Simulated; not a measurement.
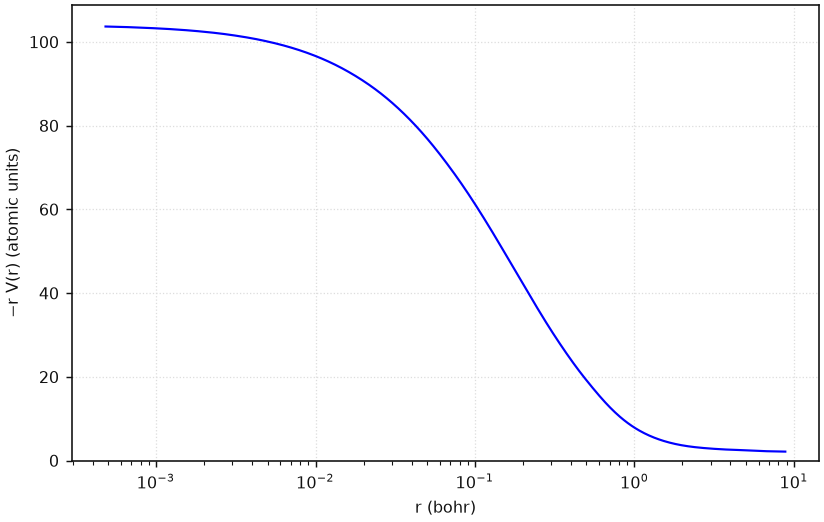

Rf²⁺ (Z = 104, 102 electrons); electrons: [Xe] 4f14 5d10 5f14 6s1.5 6p6 6d0.5 7s2. Level of theory: scalar-relativistic Kohn-Sham, BLYP, spin-unpolarised, spherical densities, finite nucleus. Computed with the in-house radial solver.

The plot shows the screened charge −r V(r) of the Kohn-Sham potential.

Question: Describe it and give its main numbers.

Answer: Close to the nucleus it reaches 104, near the nuclear charge 104; inside the finite nucleus, left of the plot, it would fall to zero. It falls through 53, midway between the nuclear and the ionic charge, at r = 0.14 bohr, and stands at 2.14 at the end of the plot (r = 8.8 bohr); the net charge is +2. The exact potential would level off one unit above the net charge.

Cost: the run behind this took 0.25 s (wall time) on one thread (processor not recorded).
